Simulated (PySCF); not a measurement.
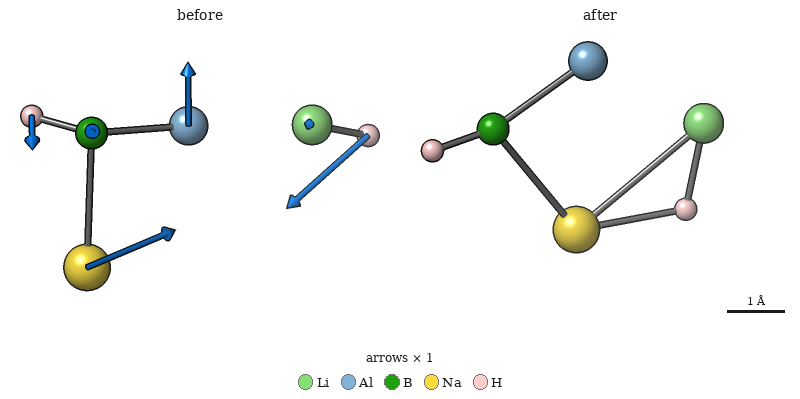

The structure of NaLiAlBH2 before (left) and after (right) a relaxation, at one scale. The blue arrows give the displacements, at their true length.

The picture is a ball-and-stick view, seen from a free direction.

The calculation used RKS PBE-D4/def2-SVP, density fitting in PySCF 2.14.0. 

> What changed between the two?

After 33 geometry steps the energy has fallen by 27.6 kcal/mol. The largest move after the best rigid fit is that of the Na atom, 2.13 Å. By element the largest moves are Na 2.13 Å, H 2.08 Å, Al 1.21 Å, B 0.45 Å, Li 0.21 Å. Among the contacts that change: H–Na 6.136 → 2.112 Å, Li–Na 4.956 → 2.950 Å, B–Na 2.561 → 2.893 Å, Al–Li 2.582 → 2.818 Å. New bonds form, among them: H–Na (6.14 → 2.11 Å), Li–Na (4.96 → 2.95 Å). Among the angles between lasting bonds that change: Al–B–H 121.9° → 158.7°, Na–B–H 93.1° → 117.8°. Cost: 4.3 min on 2 threads of AMD EPYC 7B13, on a shared host.
